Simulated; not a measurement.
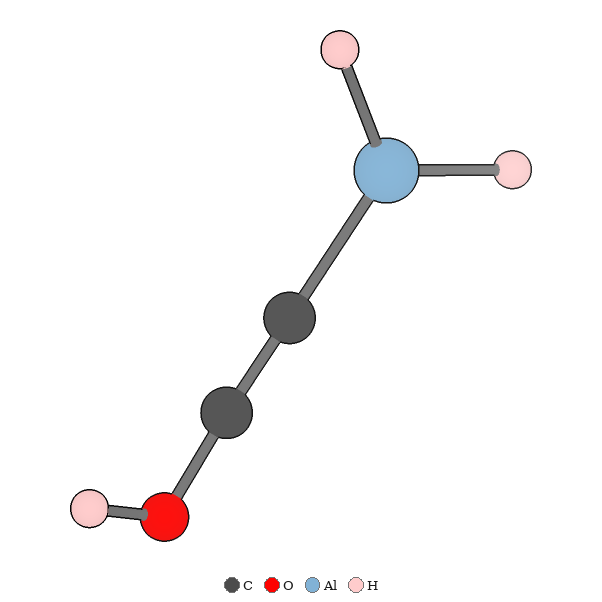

Rendered structure (ball-and-stick style). Every bond is drawn as one stick, whatever its order.

Computed geometry: PBE0-D4/def2-TZVP optimisation. No frequency run is at hand to confirm it as a minimum.

Give the formula.

Answer. C₂H₃AlO, 7 atoms: 2 carbon, 3 hydrogen, 1 aluminium and 1 oxygen.

How many bonds of each kind are drawn?

Answer. 2 Al–H, 1 C–C, 1 O–H, 1 C–O, 1 C–Al. Sticks follow a distance rule.

The PBE0-D4/def2-TZVP run behind this (7 atoms in its input) took 25 s on 2 threads of Arm Neoverse V1. The host was shared, so the time is rough. The program was a development build.
